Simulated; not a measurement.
**C3H4Si: a changed input and its effect**

System: C3H4Si.
Method of run 1: RKS PBE-D4/def2-TZVPP.

The geometry comes from this level: PBE0-D4/def2-TZVP. Text and figures count atoms from 1; the logs count them from 0 in places.

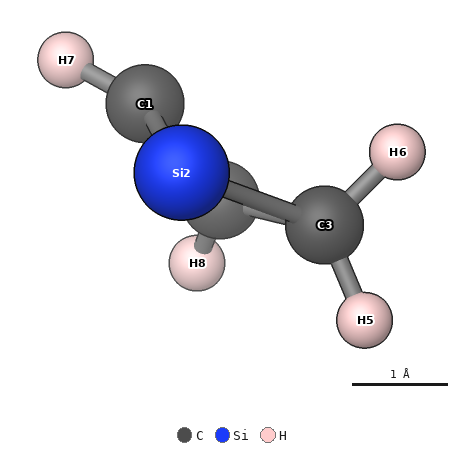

The structure as given in the input (ball-and-stick view, seen at an oblique angle; atoms are numbered from 1 in the order of the input). Bond lengths as drawn: C–C 1.37 to 1.47 Å, C–H 1.08 to 1.09 Å and C–Si 1.82 to 1.98 Å.

## Input, run 1
```yaml
crystal:
  periodic: [false, false, false]
  atoms:
    - {symbol: C, position_ang: [-1.059022, -0.319136, 0.702093]}
    - {symbol: Si, position_ang: [0.593413, -0.574780, 1.423575]}
    - {symbol: C, position_ang: [0.914951, 0.508778, -0.206249]}
    - {symbol: C, position_ang: [-0.366866, -0.153465, -0.473006]}
    - {symbol: H, position_ang: [1.754266, 0.310632, -0.870330]}
    - {symbol: H, position_ang: [0.832612, 1.561231, 0.047544]}
    - {symbol: H, position_ang: [-2.064107, -0.706945, 0.806233]}
    - {symbol: H, position_ang: [-0.605247, -0.626315, -1.429850]}
basis:
  gaussian: {orbitals: def2-TZVPP}
hamiltonian: {xc: pbe, dispersion: d4}
```

Launched with:
```bash
dft run in.yaml --threads 2 --pin off --events-out ev --progress --plain --max-ram 4352MiB
```

Hardware: 2 threads of Arm Neoverse V2, 23 GiB of memory available, shared host.

## Output (run 1)
```
Functional definition: PBE
  parameter kappa = 0.804
  parameter beta = 0.06672455060314922
  exchange = pbe_x(kappa = kappa, mu = beta*pi^2/3)
  correlation = pbe_c(beta = beta)
1064 factors; their error is unknown
mean field evaluation 1: about -11024.3826 eV, gradient 8.8e1 eV
mean field evaluation 2: about -10892.8823 eV, gradient 2.1e2 eV
mean field evaluation 4: about -11040.8606 eV, gradient 3.6e1 eV
mean field evaluation 8: about -11044.5920 eV, gradient 4.9e-1 eV
mean field evaluation 16: about -11044.5569 eV, gradient 4.0e-4 eV
mean field -11044.55691282 eV, -405.8799802766 hartree, gradient 2.6e-5 eV, S^2 0.000000; 0 other end points of the search recorded, 0 dependent functions left out
reference -11044.55695035 eV, -405.8799816559 hartree; 18, 18 occupied and 173, 173 virtual orbitals, 1064 factors
Total energy: -11044.73024060 eV, -405.8863499550 hartree
```

For run 2 the input was changed thus:
```diff
-    - {symbol: C, position_ang: [-1.059022, -0.319136, 0.702093]}
-    - {symbol: Si, position_ang: [0.593413, -0.574780, 1.423575]}
-    - {symbol: C, position_ang: [0.914951, 0.508778, -0.206249]}
-    - {symbol: C, position_ang: [-0.366866, -0.153465, -0.473006]}
-    - {symbol: H, position_ang: [1.754266, 0.310632, -0.870330]}
-    - {symbol: H, position_ang: [0.832612, 1.561231, 0.047544]}
-    - {symbol: H, position_ang: [-2.064107, -0.706945, 0.806233]}
-    - {symbol: H, position_ang: [-0.605247, -0.626315, -1.429850]}
+    - {symbol: C, position_ang: [-0.966035, -0.723793, 0.772549]}
+    - {symbol: Si, position_ang: [1.073927, -0.527967, 1.416241]}
+    - {symbol: C, position_ang: [0.788130, 0.675425, -0.340729]}
+    - {symbol: C, position_ang: [0.111441, -0.518261, -0.089574]}
+    - {symbol: H, position_ang: [1.718391, 0.631549, -0.897237]}
+    - {symbol: H, position_ang: [0.320276, 1.662465, -0.290839]}
+    - {symbol: H, position_ang: [-1.716170, 0.038019, 1.001874]}
+    - {symbol: H, position_ang: [-1.260796, -1.744496, 0.992274]}
```

Predict how the results change.

With the same method and basis, run 2 lies 19.8 kcal/mol higher.

## Output (run 2)
```
Functional definition: PBE
  parameter kappa = 0.804
  parameter beta = 0.06672455060314922
  exchange = pbe_x(kappa = kappa, mu = beta*pi^2/3)
  correlation = pbe_c(beta = beta)
1064 factors; their error is unknown
mean field evaluation 1: about -11026.0733 eV, gradient 8.2e1 eV
mean field evaluation 2: about -10916.4968 eV, gradient 1.9e2 eV
mean field evaluation 4: about -11039.5870 eV, gradient 3.7e1 eV
mean field evaluation 8: about -11043.7370 eV, gradient 1.9e-1 eV
mean field evaluation 16: about -11043.7001 eV, gradient 4.3e-4 eV
mean field -11043.70011170 eV, -405.8484934162 hartree, gradient 8.1e-5 eV, S^2 0.000000; 0 other end points of the search recorded, 0 dependent functions left out
reference -11043.70014957 eV, -405.8484948077 hartree; 18, 18 occupied and 173, 173 virtual orbitals, 1064 factors
Total energy: -11043.87261235 eV, -405.8548326981 hartree
```

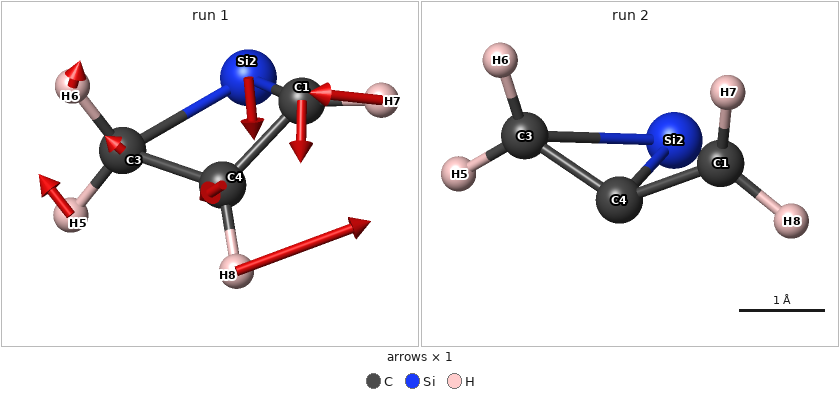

The two input geometries at one scale (ball-and-stick view, seen at a tilt). The red arrows on the first give the shifts of the atoms after the best rigid fit, at true length. The largest move after the best rigid fit is that of H8, 1.72 Å. By element the largest moves are H 1.72 Å, C 0.77 Å, Si 0.77 Å. Among the contacts that change: C1–H8 2.201 → 1.085 Å, C4–H8 1.094 → 2.135 Å, Si2–C4 2.167 → 1.787 Å, C1–Si2 1.821 → 2.148 Å.

## The two runs side by side

| quantity | run 1 | run 2 |
| --- | --- | --- |
| outcome | converged | converged |
| total energy (hartree) | −405.886350 | −405.854833 |
| basis functions | 191 | 191 |
| wall time (shared host) | 1.9 s | 2 s |
